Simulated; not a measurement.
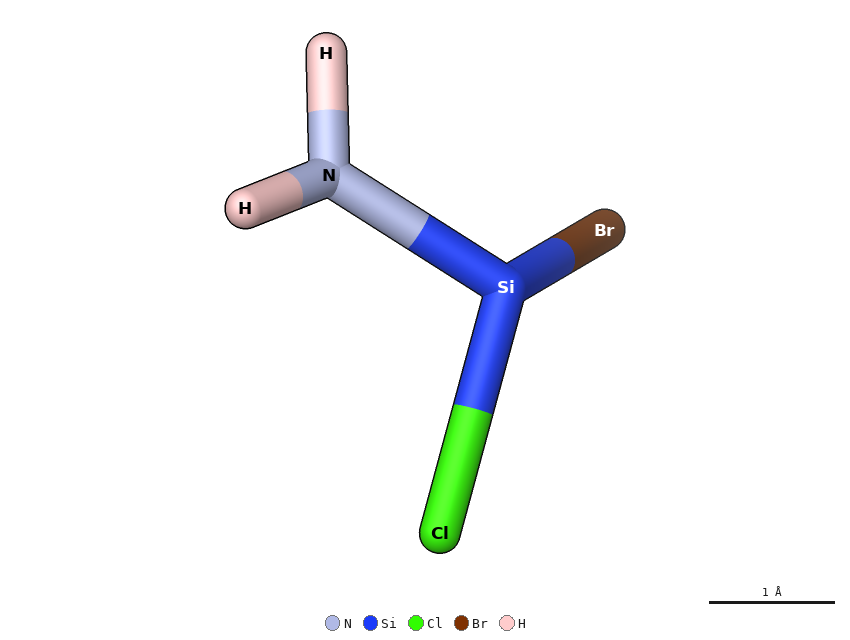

The structure as it stands in the input.

The calculation was set up as follows.

```yaml
crystal:
  periodic: [false, false, false]
  atoms:
    - {symbol: N, position_ang: [-0.316250, 0.695143, 0.503625]}
    - {symbol: Si, position_ang: [0.629776, -0.259345, -0.541520]}
    - {symbol: Cl, position_ang: [1.356558, -1.816825, 0.593950]}
    - {symbol: Br, position_ang: [-0.693734, -0.969888, -2.194359]}
    - {symbol: H, position_ang: [-0.020213, 0.866488, 1.451671]}
    - {symbol: H, position_ang: [-0.913937, 1.420426, 0.140332]}
basis:
  gaussian: {orbitals: def2-SVP}
magnetization: {spin_polarized: false, initial_magnetization: 1}
hamiltonian: {xc: {name: revPBE}}
md: {timestep: 2 fs, n_steps: 30, ensemble: nve, temperature: 1000, initial_velocities: maxwell_boltzmann, seed: 602}
```

Command:

```sh
dft run in.yaml --threads 4 --pin off --events-out ev --progress --plain --max-ram 10444MiB
```

Result (its end):

```
mean field -91944.48427100 eV, -3378.8974747493 hartree, gradient 1.9e-5 eV, S^2 0.750000; 0 other end points of the search recorded, 0 dependent functions left out
the calculation of the forces begins
reference -91944.48431194 eV, -3378.8974762541 hartree; 38, 37 occupied and 54, 55 virtual orbitals, 1024 factors
1024 factors; their error is unknown
mean field -91944.48427100 eV, -3378.8974747493 hartree, gradient 2.4e-5 eV, S^2 0.750000; 1 other end points of the search recorded, 0 dependent functions left out
the calculation of the forces begins
reference -91944.48431194 eV, -3378.8974762541 hartree; 38, 37 occupied and 54, 55 virtual orbitals, 1024 factors
md step    30: t =    60.00 fs  T =   382.3 K  F+E_penalty+E_count = -91944.48427100 eV  E_kin = 0.197662 eV  conserved = -91944.28660919 eV  (41 SCF iters)
Total energy: -91944.48431194 eV, -3378.8974762541 hartree
Atom 0 at    -0.260396     0.762895     0.556360 Å, force    -0.575350     2.672238     0.208729 eV/Å
Atom 1 at     0.646269    -0.316068    -0.435573 Å, force    -0.725004     0.267064    -0.894159 eV/Å
Atom 2 at     1.456097    -1.848588     0.722479 Å, force    -0.194621    -0.258178    -0.061121 eV/Å
Atom 3 at    -0.747712    -0.949952    -2.295432 Å, force     0.700171    -0.038906     0.778254 eV/Å
Atom 4 at    -0.255964     1.818163     0.294344 Å, force     0.221462    -2.129804     0.242855 eV/Å
Atom 5 at    -1.135683     0.644446     1.104835 Å, force     0.573342    -0.512414    -0.274558 eV/Å
Dipole moment:    -0.128817     0.457059     0.316991 e Å
```

Self-consistency was reached.

The calculation behind this (6 atoms in its input) needed 31 s of wall time on 4 threads of Arm Neoverse V2. The host was shared, so the time is rough. The program was a development build.
